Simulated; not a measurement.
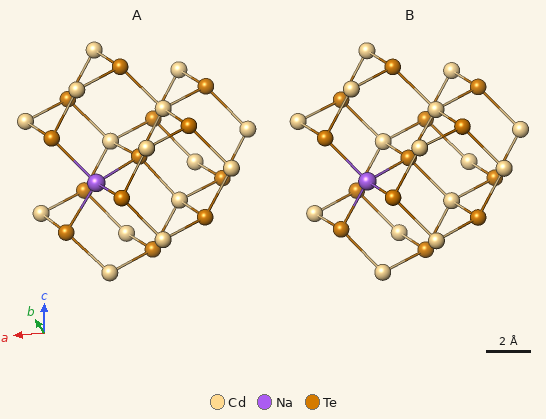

Two geometries of a defect cell of composition Cd₃₁NaTe₃₂ (cell charge +1), drawn at one scale. One is the start of a relaxation, the other its converged end. A ball-and-stick model of the atoms within 5.8 Å of the atom that moves most (axes of the cell of the calculation (origin shifted)), seen from a free direction.

All numbers below come from an electronic-structure code, DFT, PBEsol, PAW, plane waves. Set-up: plane-wave cutoff 420 eV; k-point mesh 1 × 1 × 1; mesh shifted by (0.25, 0.25, 0.25); collinear spin; atoms relaxed in a fixed cell; force threshold 0.03 eV/Å; at most 80 steps.

Question: Which one is relaxed?

Answer: Structure A is the relaxed one. The largest move is that of a Te atom, 0.20 Å along [−3 −2 2]. By element the largest moves are Te 0.20 Å, Na 0.11 Å, Cd 0.10 Å. The lattice vectors keep their values. Among the contacts that change: Na–Te 2.776 → 2.943 Å, Na–Te 2.828 → 2.941 Å, Cd–Te 2.867 → 2.763 Å, Cd–Te 2.851 → 2.776 Å. Bond angles that change, for instance: Cd–Te–Na 108.4° → 103.9°, Cd–Te–Cd 108.1° → 112.3°, Te–Cd–Te 110.4° → 106.3°. Over 4 geometry steps the energy falls by 0.429 eV per cell of the calculation. The largest force component goes from 0.64 to 0.026 eV/Å.

Limits of the set-up: the cell is charged, on a uniform background, and energies carry no finite-size correction.

The PBEsol relaxation behind this (64 atoms in its input) needed 24 s of wall time on one NVIDIA GB300 GPU, with 8 threads of Arm Neoverse V2. The command was `dft run in.yaml --threads 8 --pin off --max-ram 118750MiB --runs-dir r --events-out ev --progress --plain --backend cuda --devices 0,`. The host was shared, so the time is rough. The program was a development build.
